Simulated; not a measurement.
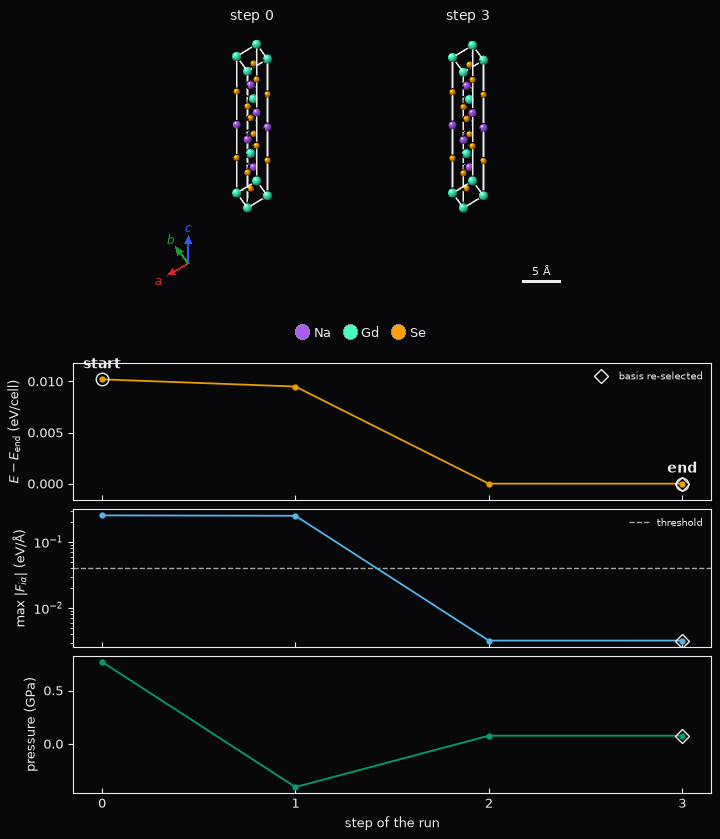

First and last geometry of a relaxation of solid NaGdSe2 (built on the NaFeO2 type) (coarse preliminary run), with the history of the run. A ball-and-stick model of the conventional cell (3 times the calculation's cell), seen from a free direction. Lengths and directions refer to the drawn axes.

Case: volume 26.612 Å^3/atom.

Theory: DFT PBE+U, scalar-relativistic, plane waves, PAW. Set-up: plane-wave cutoff 420 eV; k-point mesh 6 × 6 × 6; occupations gaussian; smearing width 0.05 eV; U Gd 6.0 eV; collinear spin; cell relaxed at fixed volume; force threshold 0.04 eV/Å; at most 40 steps.

Question: Did the run converge, and what did it change?

Answer: It converged. The energy falls by 10.2 meV per cell of the calculation in 2 accepted moves (3 points after the start). The largest force component goes from 0.25 to 0.0032 eV/Å. The pressure goes from 0.77 to 0.08 GPa. At 1 point the geometry stayed and the basis and grid were re-selected for the new cell (energy shift of less than 0.05 meV per cell of the calculation at most each time). The largest moves relative to the cell, 0.038 Å, are those of Se atoms. Gd and Na stay in place. The drawn cell changes at constant volume: a = b 4.175 → 4.192 Å (+0.4 %), c 21.153 → 20.982 Å (−0.8 %). Near-neighbour distances that change, for instance: Na–Se 3.086 → 3.061 Å, Gd–Se 2.892 → 2.914 Å. The space group stays R-3m (No. 166).

The PBE+U fixed-volume relaxation behind this (4 atoms in its input) took 42 s (wall time) on 2 threads of Arm Neoverse V2, with a peak memory of 0.65 GiB. Command: `dft run input.yaml --threads 2 --pin off --max-ram 2662MiB --backend cpu --events-out ev --progress --plain --runs-dir out`. The host was shared with other jobs. The program was a development build.
